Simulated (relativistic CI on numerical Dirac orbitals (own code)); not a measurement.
```
atom Fe  Z=26  charge=2  electrons=24
nucleus A=56  rms_radius_fm=3.7377
hamiltonian dirac-coulomb  breit=on  qed=on  c_scale=1
orbitals kli  potential=per-configuration
slater_scale 0.9
correlation none
mixing on
configurations
  [Ar] 3d6
  [He] 2s2 2p5 3s2 3p6 3d7
end
absorption L2,3 T=300 lorentz=0.4 gauss=0.3
crystal_field D3d 10Dq=10000 Dsigma=860 Dtau=-270
```

Multiplet model: relativistic Dirac–Coulomb–Breit theory, one configuration a step, Slater integrals scaled by 0.9, 300 K, Voigt broadening (Lorentzian 0.4 eV, Gaussian 0.3 eV full widths), computed with a radial Dirac CI code. Dichroism is for the ground state at zero temperature, magnetised by an exchange field of 10 meV on Sz (linear: z less the mean of x and y).

The L₂,₃ X-ray absorption spectrum that results, with the strongest transitions as sticks:

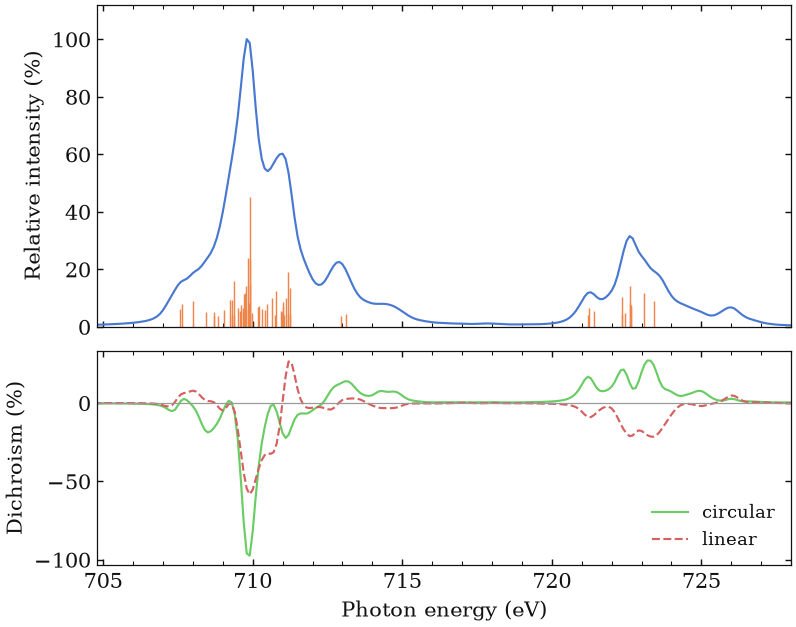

The main maxima lie at 709.8 eV (100), 711.0 eV (60), 712.9 eV (23), 721.3 eV (12) and 722.6 eV (31), heights in % of the largest; the centroid is at 713.3 eV. The lower edge holds 0.77 of the intensity (branching ratio, edges parted at 719 eV, split at the minimum of the curve and uncertain by about 0.02), and the core spin-orbit splitting of the orbitals is 13.0 eV. The ground state has S = 2.00. The circular dichroism (Δm = −1 less Δm = +1) is largest at 709.9 eV, −98 % of the isotropic maximum; its integrals over the lower and upper edge are −0.066 and 0.059 of the sum over the three polarisations. The magnetised ground state has ⟨Lz⟩ = −0.03 and ⟨Sz⟩ = −1.05.

Caveat: free-ion energies, so absolute edge positions are off by a few eV from solids.
